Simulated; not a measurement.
# CdHg4Se5: geometry relaxation

The run: geometry relaxation of CdHg4Se5 (10 atoms in the cell). Method and program: DFT, r2SCAN+rVV10, plane waves, PAW.

The structure was built on a prototype by a generator; it need not be a known phase. The run did not end well. The geometry comes from this level: PBEsol. Figures and captions count atoms from 1; the log counts them from 0 in places.

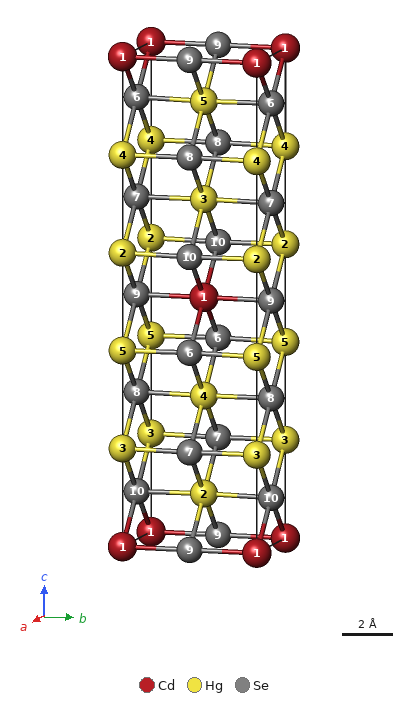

Figure 1. The structure as given in the input (ball-and-stick view of the cell 2 times as large as that of the calculation, set on its symmetry axes, seen slightly off an axis; atoms are numbered from 1 in the order of the input). Near neighbours in the crystal (not all of them lie inside the picture): Cd has 6 Se at 2.80 to 2.83 Å; Hg has 6 Se at 2.82 to 2.87 Å; Se has 2 Cd at 2.80 to 2.83 Å and 4 Hg at 2.83 to 2.87 Å; Se has 6 Hg at 2.82 to 2.84 Å.

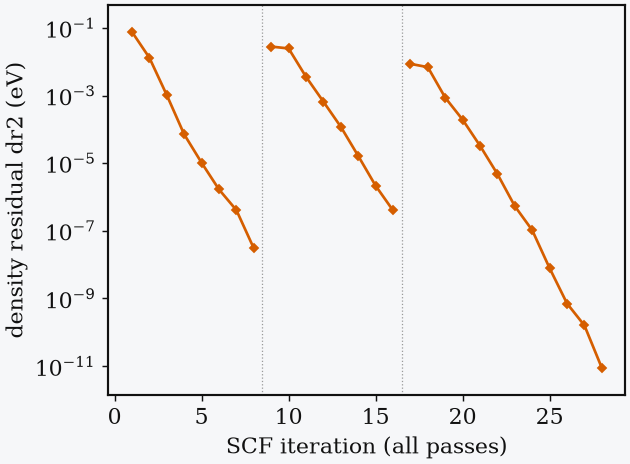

Figure 2. Convergence of the self-consistent field: density residual dr2 against the SCF iteration. The dotted lines part the SCF passes of the relaxation: geometry steps, rejected trials and re-solves on a re-selected basis. The passes take 8, 8 and 12 iterations.

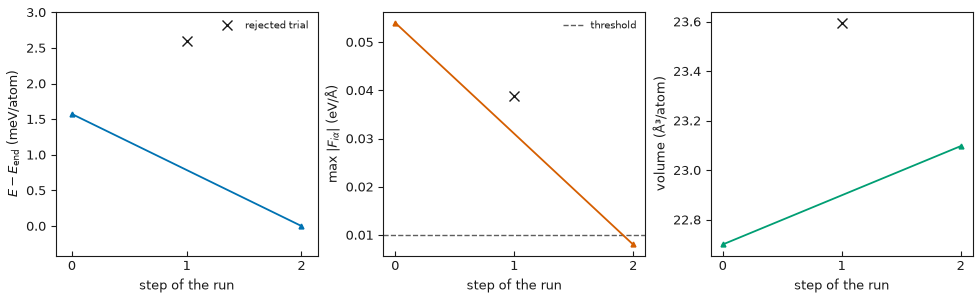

Figure 3. Progress of the relaxation, step by step (the first geometry is step 0 here and step 1 in the log).

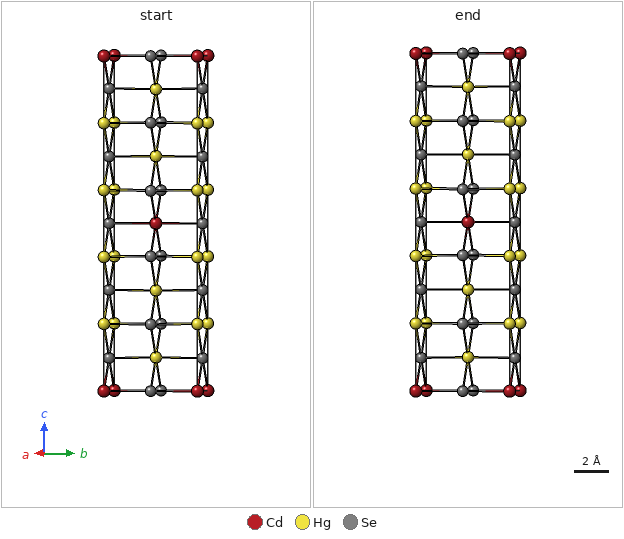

Figure 4. Before (left) and after (right) the relaxation, at one scale (ball-and-stick view of the cell 2 times as large as that of the calculation, set on its symmetry axes, seen at an oblique angle). The run was cut off at its time limit before the relaxation converged, so the last structure is only a point on the way. Over 2 geometry steps the energy falls by 1.6 meV per atom. Largest force component: 0.054 eV/Å at the start, 0.008 eV/Å at the end. The pressure goes from 1.27 to −0.03 GPa. The line search rejected the trial step at point 1 (counted from 0) and went back. The largest moves relative to the cell, 0.011 Å, are those of Se7 and Se8. By element the largest moves are Se 0.011 Å, Hg 0.003 Å. Cd stays in place. Cell: a 4.000 → 4.025 Å (+0.6 %), b 5.663 → 5.683 Å (+0.3 %), c 20.043 → 20.193 Å (+0.8 %). Volume +1.7 %. Among the contacts that change: Hg2–Se7 2.824 → 2.850 Å, Hg2–Se9 2.827 → 2.848 Å, Cd1–Se10 2.798 → 2.817 Å, Hg3–Se10 2.872 → 2.890 Å. The space group stays Immm (No. 71). (Atoms are counted from 1 in the order of the input.)

The input and output of the run follow.

### Input
```yaml
crystal:
  lattice:
    - [-1.9998749351, 2.8316062424, 10.0213492509]
    - [1.9998749351, -2.8316062424, 10.0213492509]
    - [1.9998749351, 2.8316062424, -10.0213492509]
  atoms:
    - { symbol: Cd, position: [0.0, 0.0, 0.0] }
    - { symbol: Hg, position: [0.5996743118, 0.5996743118, 0.0] }
    - { symbol: Hg, position: [0.2004671657, 0.2004671657, 0.0] }
    - { symbol: Hg, position: [0.7995328343, 0.7995328343, 0.0] }
    - { symbol: Hg, position: [0.4003256882, 0.4003256882, 0.0] }
    - { symbol: Se, position: [0.9023477619, 0.4023477619, 0.5] }
    - { symbol: Se, position: [0.6991596458, 0.1991596458, 0.5] }
    - { symbol: Se, position: [0.3008403542, 0.8008403542, 0.5] }
    - { symbol: Se, position: [0.5, 0.0, 0.5] }
    - { symbol: Se, position: [0.0976522381, 0.5976522381, 0.5] }
kpoints:
  mp_grid: { grid: [8, 8, 8] }
hamiltonian:
  xc: r2scan
  dispersion: rvv10
scf:
  occupations: { method: fermi_dirac, width: 0.03 }
relax:
  f_tol: 0.01
  cell: {}
  max_steps: 120
```

Run as:
```bash
dft run input.yaml --threads 4 --pin off --max-ram 4608MiB --backend cpu --events-out ev --progress --plain --runs-dir out
```

### Output
```
basis.fft_grid_basis auto: the FFT boxes are laid along the combinations [[1, 0, 1], [0, 1, 1], [0, 0, 1]] of the cell's own vectors, 5.663, 4.000 and 10.604 Å long. The dense box has 48×36×90 points. Along the cell's own vectors, as sized, it would have 90×90×90, 4.69 times as many. Of the 8 symmetry operations that the crystal satisfies within crystal.symmetry.tolerance (time reversal apart; of a slab, those that keep its plane) the dense box along the cell's own vectors carries 8, and the one as laid loses 6 of those. basis.fft_grid_basis: typed keeps the cell's own vectors: state it where this run's energies or levels are differenced outside the engine with another run's, or held beside a run that keeps those vectors.
Engine: dft, x86_64-unknown-linux-gnu
Pseudopotentials: kind: paw
Pseudopotential: Cd, paw, valence charge 20, recommended cutoff 500 eV (meta_gga), Cd.paw
Pseudopotential: Hg, paw, valence charge 20, recommended cutoff 500 eV (meta_gga), Hg.paw
Pseudopotential: Se, paw, valence charge 16, recommended cutoff 500 eV (meta_gga), Se.paw
Functional definition: r2SCAN+rVV10
  parameter k0 = 0.174
  parameter k1 = 0.065
  parameter a1 = 4.9479
  exchange = r2scan_x(k0 = k0, k1 = k1, a1 = a1)
  correlation = r2scan_c + rvv10(11.95, 0.0093)
Crystal: 10 atoms, lattice volume = 226.998 Å³
Basis set: ecut = 500 eV, 5745 PW (Γ), FFT grids on a1+a3, a2+a3, a3, exchange–correlation on 192×144×360 points (64 copies of the dense FFT grid, shifted against one another)
Bands: 108, of which v1, the nominal top of the filled ones, is band 90 counted from 1 (89 counted from 0)
Symmetry: 8 space group operations
Space group: Immm (ITA 71), of the structure as read, at distance tolerance 6.1e-5 Å
k-points: 95 of 512
Non-local potential: Cd, projectors of the file, l = 0: 3, l = 1: 2, l = 2: 2, l = 3: 1
Non-local potential: Hg, projectors of the file, l = 0: 3, l = 1: 2, l = 2: 2, l = 3: 1
Non-local potential: Se, projectors of the file, l = 0: 2, l = 1: 2, l = 2: 3, l = 3: 1
PAW form: soft (Blöchl's): semilocal exchange-correlation on the pseudo side does not see the compensation charge
rVV10 density: all electrons in the spheres
PAW frozen core: Cd, regenerated for the run's functional (the file was generated under x = pbe(κ = 0.804, μ = 0.2195149727645171), c = pbe(β = 0.06672455060314922))
PAW frozen core: Hg, regenerated for the run's functional (the file was generated under x = pbe(κ = 0.804, μ = 0.2195149727645171), c = pbe(β = 0.06672455060314922))
PAW frozen core: Se, regenerated for the run's functional (the file was generated under x = pbe(κ = 0.804, μ = 0.2195149727645171), c = pbe(β = 0.06672455060314922))
PAW one-centre angular grid: Cd, 590 points (default); XC on 160 Gauss nodes
PAW one-centre angular grid: Hg, 590 points (default); XC on 160 Gauss nodes
PAW one-centre angular grid: Se, 590 points (default); XC on 160 Gauss nodes
Initial density: superposition of atomic densities (neutral atoms: chi_scale 0, normalization atom), corrected by the library's trained network
Initial wavefunctions: pseudopotential atomic-orbital guess
Functional: x = r2scan, c = r2scan + rvv10(b = 11.95, C = 0.0093); τ floored in thin density (d = 2e-4 eV/Å³)
SCF iter   1: F=—  HF=-90951.350136 eV  |F-HF|=—  |Δ(HF+E_count)|=         —  Δρ=7.33e-3  dr2=7.60e-2  dr2_τ=8.60e-2  ethr=1.77e-3  ⟨swp⟩=5.8  Hψ=34954  notcnv=0  defer=45
preconditioner: auto → LDOS  [metal: Δε(μ)=0.014 eV  Ē_g=11.977 eV  σ=0.030 eV  W_gap=0.11  n_scr=66 (ndim 8)  ℏωp=23.4 eV  f_vac=0.028  D(μ)=5.71/eV (n_scr^D=38)  β→1.0]
SCF iter   2: F=—  HF=-90951.396657 eV  |F-HF|=—  |Δ(HF+E_count)|=   4.65e-2  Δρ=2.77e-3  dr2=1.31e-2  dr2_τ=2.41e-3  ethr=4.22e-5  ⟨swp⟩=2.0  Hψ=20803  notcnv=0  defer=1142
SCF iter   3: F=—  HF=-90951.389948 eV  |F-HF|=—  |Δ(HF+E_count)|=   6.71e-3  Δρ=6.18e-4  dr2=1.03e-3  dr2_τ=4.77e-5  ethr=7.27e-6  ⟨swp⟩=2.0  Hψ=17985  notcnv=0  defer=1142
SCF iter   4: F=—  HF=-90951.389460 eV  |F-HF|=—  |Δ(HF+E_count)|=   4.89e-4  Δρ=1.55e-4  dr2=7.10e-5  dr2_τ=7.01e-6  ethr=5.72e-7  ⟨swp⟩=2.0  Hψ=17212  notcnv=0  defer=1142
SCF iter   5: F=—  HF=-90951.389223 eV  |F-HF|=—  |Δ(HF+E_count)|=   2.37e-4  Δρ=4.19e-5  dr2=1.03e-5  dr2_τ=3.50e-7  ethr=3.95e-8  ⟨swp⟩=2.0  Hψ=16348  notcnv=0  defer=1142
SCF iter   6: F=—  HF=-90951.389223 eV  |F-HF|=—  |Δ(HF+E_count)|=   4.87e-7  Δρ=1.47e-5  dr2=1.67e-6  dr2_τ=4.51e-8  ethr=5.72e-9  ⟨swp⟩=2.0  Hψ=12579  notcnv=0  defer=1142
SCF iter   7: F=—  HF=-90951.389222 eV  |F-HF|=—  |Δ(HF+E_count)|=   2.58e-7  Δρ=6.59e-6  dr2=4.09e-7  dr2_τ=1.20e-8  ethr=9.30e-10  ⟨swp⟩=2.0  Hψ=12801  notcnv=0  defer=1142
SCF iter   8: F=-90951.389222 eV  HF=-90951.389222 eV  |F-HF|=2.10e-8  |Δ(HF+E_count)|=   5.43e-8  Δρ=2.29e-6  dr2=3.05e-8  dr2_τ=7.00e-10  ethr=5.56e-11  ⟨swp⟩=4.0  Hψ=31000  notcnv=0
SCF 1 converged in 8 iterations: F = -90951.389222 eV  dr2 = 3.05e-8
  greatest PAW one-centre occupation: 1.002 electrons in one spin orbital (limit 2), on the Cd atom at site 0 (counted from 0), in its partial waves of l = 1
relax step   1: F+E_penalty+E_count = -90951.38922238 eV  Δ(F+E_penalty+E_count) = +0.000e0 eV  max|allowed force component| = 5.401e-2 eV/Å  Δτ_max = 0.0000 Å  P = +1.268 GPa  Ω = 226.998 Å³  (8 SCF iters, dr2 threshold 1.00e-7 eV, accepted)
Crystal: 10 atoms, lattice volume = 235.955 Å³
Basis set: ecut = 500 eV, 6021 PW (Γ), FFT grids on a1+a3, a2+a3, a3, exchange–correlation on 192×144×360 points (64 copies of the dense FFT grid, shifted against one another)
rVV10 density: all electrons in the spheres
Initial density: handed on by an earlier stage of this run
Initial wavefunctions: those handed on with the density
iter 1 solved again at ethr=1.53e-5 eV; its pass at ethr=3.10e-3 eV (dr2=2.75e-2 eV) is discarded
SCF iter   1: F=—  HF=-90951.091581 eV  |F-HF|=—  |Δ(HF+E_count)|=         —  Δρ=2.87e-3  dr2=2.80e-2  dr2_τ=3.09e-1  ethr=1.53e-5  ⟨swp⟩=2.3  Hψ=52172  notcnv=0
preconditioner: auto → LDOS  [metal: Δε(μ)=0.004 eV  Ē_g=11.707 eV  σ=0.030 eV  W_gap=0.04  n_scr=66 (ndim 8)  ℏωp=22.9 eV  f_vac=0.036  D(μ)=5.99/eV (n_scr^D=38)  β→1.0]
SCF iter   2: F=—  HF=-90951.386281 eV  |F-HF|=—  |Δ(HF+E_count)|=   2.95e-1  Δρ=2.96e-3  dr2=2.46e-2  dr2_τ=7.42e-4  ethr=1.53e-5  ⟨swp⟩=3.3  Hψ=22452  notcnv=0
SCF iter   3: F=—  HF=-90951.379761 eV  |F-HF|=—  |Δ(HF+E_count)|=   6.52e-3  Δρ=1.04e-3  dr2=3.58e-3  dr2_τ=9.23e-5  ethr=1.37e-5  ⟨swp⟩=2.0  Hψ=15608  notcnv=0  defer=835
SCF iter   4: F=—  HF=-90951.379365 eV  |F-HF|=—  |Δ(HF+E_count)|=   3.96e-4  Δρ=3.51e-4  dr2=6.58e-4  dr2_τ=2.49e-5  ethr=1.99e-6  ⟨swp⟩=2.0  Hψ=13661  notcnv=0  defer=835
SCF iter   5: F=—  HF=-90951.379027 eV  |F-HF|=—  |Δ(HF+E_count)|=   3.39e-4  Δρ=1.35e-4  dr2=1.19e-4  dr2_τ=1.06e-5  ethr=3.65e-7  ⟨swp⟩=2.0  Hψ=13188  notcnv=0  defer=835
SCF iter   6: F=—  HF=-90951.379008 eV  |F-HF|=—  |Δ(HF+E_count)|=   1.86e-5  Δρ=5.95e-5  dr2=1.64e-5  dr2_τ=2.61e-7  ethr=6.60e-8  ⟨swp⟩=2.0  Hψ=12384  notcnv=0  defer=835
SCF iter   7: F=—  HF=-90951.379006 eV  |F-HF|=—  |Δ(HF+E_count)|=   2.37e-6  Δρ=2.05e-5  dr2=2.15e-6  dr2_τ=4.70e-8  ethr=9.09e-9  ⟨swp⟩=2.0  Hψ=13797  notcnv=0  defer=835
SCF iter   8: F=-90951.379005 eV  HF=-90951.379005 eV  |F-HF|=3.34e-7  |Δ(HF+E_count)|=   3.72e-7  Δρ=7.90e-6  dr2=4.01e-7  dr2_τ=2.84e-9  ethr=5.56e-10  ⟨swp⟩=3.8  Hψ=29030  notcnv=0
SCF 2 converged in 8 iterations: F = -90951.379005 eV  dr2 = 4.01e-7
relax step   2: F+E_penalty+E_count = -90951.37900482 eV  Δ(F+E_penalty+E_count) = +1.022e-2 eV  max|allowed force component| = 3.873e-2 eV/Å  Δτ_max = 0.0252 Å  P = -1.479 GPa  Ω = 235.955 Å³  energy of the carried Pulay correction = -2.400e-3 eV  (8 SCF iters, dr2 threshold 1.00e-6 eV, rejected (line search))
Crystal: 10 atoms, lattice volume = 230.970 Å³
Basis set: ecut = 500 eV, 5873 PW (Γ), FFT grids on a1+a3, a2+a3, a3, exchange–correlation on 192×144×360 points (64 copies of the dense FFT grid, shifted against one another)
rVV10 density: all electrons in the spheres
iter 1 solved again at ethr=4.72e-6 eV; its pass at ethr=3.10e-3 eV (dr2=8.49e-3 eV) is discarded
SCF iter   1: F=—  HF=-90951.304608 eV  |F-HF|=—  |Δ(HF+E_count)|=         —  Δρ=1.56e-3  dr2=8.64e-3  dr2_τ=1.10e-1  ethr=4.72e-6  ⟨swp⟩=2.7  Hψ=41574  notcnv=0
preconditioner: auto → LDOS  [metal: Δε(μ)=0.008 eV  Ē_g=11.840 eV  σ=0.030 eV  W_gap=0.07  n_scr=66 (ndim 8)  ℏωp=23.2 eV  f_vac=0.029  D(μ)=5.86/eV (n_scr^D=38)  β→1.0]
SCF iter   2: F=—  HF=-90951.407004 eV  |F-HF|=—  |Δ(HF+E_count)|=   1.02e-1  Δρ=1.51e-3  dr2=6.89e-3  dr2_τ=1.98e-4  ethr=4.72e-6  ⟨swp⟩=2.6  Hψ=20383  notcnv=0  defer=1
SCF iter   3: F=—  HF=-90951.405261 eV  |F-HF|=—  |Δ(HF+E_count)|=   1.74e-3  Δρ=5.27e-4  dr2=8.65e-4  dr2_τ=3.21e-5  ethr=3.83e-6  ⟨swp⟩=2.0  Hψ=15222  notcnv=0  defer=5
SCF iter   4: F=—  HF=-90951.405233 eV  |F-HF|=—  |Δ(HF+E_count)|=   2.76e-5  Δρ=1.96e-4  dr2=1.93e-4  dr2_τ=7.46e-6  ethr=4.80e-7  ⟨swp⟩=2.0  Hψ=14502  notcnv=0  defer=5
SCF iter   5: F=—  HF=-90951.405164 eV  |F-HF|=—  |Δ(HF+E_count)|=   6.88e-5  Δρ=7.17e-5  dr2=3.27e-5  dr2_τ=3.26e-6  ethr=1.07e-7  ⟨swp⟩=2.0  Hψ=13731  notcnv=0  defer=5
SCF iter   6: F=—  HF=-90951.405171 eV  |F-HF|=—  |Δ(HF+E_count)|=   6.89e-6  Δρ=3.09e-5  dr2=4.77e-6  dr2_τ=6.50e-8  ethr=1.82e-8  ⟨swp⟩=2.1  Hψ=15901  notcnv=0  defer=5
SCF iter   7: F=—  HF=-90951.404944 eV  |F-HF|=—  |Δ(HF+E_count)|=   2.27e-4  Δρ=1.03e-5  dr2=5.35e-7  dr2_τ=1.29e-8  ethr=2.65e-9  ⟨swp⟩=2.0  Hψ=14044  notcnv=0  defer=5
SCF iter   8: F=—  HF=-90951.404944 eV  |F-HF|=—  |Δ(HF+E_count)|=   9.68e-8  Δρ=4.10e-6  dr2=1.04e-7  dr2_τ=9.73e-10  ethr=2.97e-10  ⟨swp⟩=2.0  Hψ=15944  notcnv=0  defer=5
SCF iter   9: F=—  HF=-90951.404944 eV  |F-HF|=—  |Δ(HF+E_count)|=   1.79e-8  Δρ=1.24e-6  dr2=7.83e-9  dr2_τ=1.71e-10  ethr=5.80e-11  ⟨swp⟩=2.0  Hψ=15961  notcnv=0  defer=5
SCF iter  10: F=—  HF=-90951.404944 eV  |F-HF|=—  |Δ(HF+E_count)|=   1.57e-9  Δρ=4.04e-7  dr2=7.09e-10  dr2_τ=3.32e-11  ethr=4.35e-12  ⟨swp⟩=2.0  Hψ=16917  notcnv=0  defer=5
SCF iter  11: F=—  HF=-90951.404944 eV  |F-HF|=—  |Δ(HF+E_count)|=  1.60e-10  Δρ=1.79e-7  dr2=1.59e-10  dr2_τ=5.31e-12  ethr=1.00e-12  ⟨swp⟩=2.0  Hψ=12226  notcnv=0  defer=5
SCF iter  12: F=-90951.404944 eV  HF=-90951.404944 eV  |F-HF|=1.46e-11  |Δ(HF+E_count)|=  1.16e-10  Δρ=5.59e-8  dr2=8.82e-12  dr2_τ=4.81e-13  ethr=1.00e-12  ⟨swp⟩=4.0  Hψ=28893  notcnv=0
SCF 3 converged in 12 iterations: F = -90951.404944 eV  dr2 = 8.82e-12
relax step   3: F+E_penalty+E_count = -90951.40494357 eV  Δ(F+E_penalty+E_count) = -1.572e-2 eV  max|allowed force component| = 8.022e-3 eV/Å  Δτ_max = 0.0106 Å  P = -0.030 GPa  Ω = 230.970 Å³  energy of the carried Pulay correction = -1.076e-3 eV  (12 SCF iters, accepted)
Crystal: 10 atoms, lattice volume = 230.915 Å³
Basis set: ecut = 500 eV, 5885 PW (Γ), FFT grids on a1+a3, a2+a3, a3, exchange–correlation on 192×144×360 points (64 copies of the dense FFT grid, shifted against one another)
rVV10 density: all electrons in the spheres
```

### Trajectory as extended XYZ (Å, eV, eV/Å), 3 frames, from step=1 to step=3
```
10
Lattice="-1.9999 2.8316 10.0213 1.9999 -2.8316 10.0213 1.9999 2.8316 -10.0213" Properties=species:S:1:pos:R:3:forces:R:3 step=1 energy=-90951.38922 pressure_GPa=1.27
Cd    0.0000    0.0000    0.0000    0.0000   0.0000   0.0000
Hg    0.0000    0.0000   12.0191    0.0000   0.0000  -0.0093
Hg    0.0000    0.0000    4.0179    0.0000   0.0000  -0.0035
Hg    0.0000    0.0000   16.0248    0.0000   0.0000   0.0035
Hg    0.0000    0.0000    8.0236    0.0000   0.0000   0.0093
Se    0.0000    2.8316    8.0641    0.0000   0.0000  -0.0042
Se    0.0000    2.8316    3.9917    0.0000   0.0000   0.0540
Se    1.9999    0.0000    6.0297    0.0000   0.0000  -0.0540
Se    0.0000    2.8316    0.0000    0.0000   0.0000   0.0000
Se    1.9999    0.0000    1.9572    0.0000   0.0000   0.0042
10
Lattice="-2.0267 2.8603 10.1761 2.0267 -2.8603 10.1761 2.0267 2.8603 -10.1761" Properties=species:S:1:pos:R:3:forces:R:3 step=2 energy=-90951.37900 pressure_GPa=-1.48 accepted=F
Cd    0.0000    0.0000    0.0000    0.0000   0.0000   0.0000
Hg    0.0000    0.0000   12.2127    0.0000   0.0000  -0.0153
Hg    0.0000    0.0000    4.0689    0.0000   0.0000   0.0146
Hg    0.0000    0.0000   16.2833    0.0000   0.0000  -0.0146
Hg    0.0000    0.0000    8.1394    0.0000   0.0000   0.0153
Se    0.0000    2.8603    8.1963    0.0000   0.0000  -0.0156
Se    0.0000    2.8603    4.0789    0.0000   0.0000  -0.0387
Se    2.0267    0.0000    6.0972    0.0000   0.0000   0.0387
Se    0.0000    2.8603    0.0000    0.0000   0.0000   0.0000
Se    2.0267    0.0000    1.9798    0.0000   0.0000   0.0156
10
Lattice="-2.0126 2.8415 10.0967 2.0126 -2.8415 10.0967 2.0126 2.8415 -10.0967" Properties=species:S:1:pos:R:3:forces:R:3 step=3 energy=-90951.40494 pressure_GPa=-0.03
Cd    0.0000    0.0000    0.0000    0.0000   0.0000   0.0000
Hg    0.0000    0.0000   12.1112    0.0000   0.0000  -0.0041
Hg    0.0000    0.0000    4.0456    0.0000   0.0000   0.0017
Hg    0.0000    0.0000   16.1479    0.0000   0.0000  -0.0017
Hg    0.0000    0.0000    8.0822    0.0000   0.0000   0.0041
Se    0.0000    2.8415    8.1255    0.0000   0.0000   0.0040
Se    0.0000    2.8415    4.0324    0.0000   0.0000   0.0080
Se    2.0126    0.0000    6.0643    0.0000   0.0000  -0.0080
Se    0.0000    2.8415    0.0000    0.0000   0.0000   0.0000
Se    2.0126    0.0000    1.9712    0.0000   0.0000  -0.0040
```

### Outcome

| quantity | value |
| --- | --- |
| outcome | stopped at the time limit |
| space group (tolerance 0.01 Å) | Immm (71) |
| final cell | a = 10.680 Å, b = 10.680 Å, c = 10.680 Å, α = 158.28°, β = 149.14°, γ = 38.06° |
| hardware | 4 threads of AMD EPYC (Zen 3), 189 GiB of memory available, shared host |
| wall time | 7.7 min (CPU time 30 min) |
| peak memory | 2.8 GiB |

### Diagnosis

The run was cut off by its time limit, so the output is incomplete.
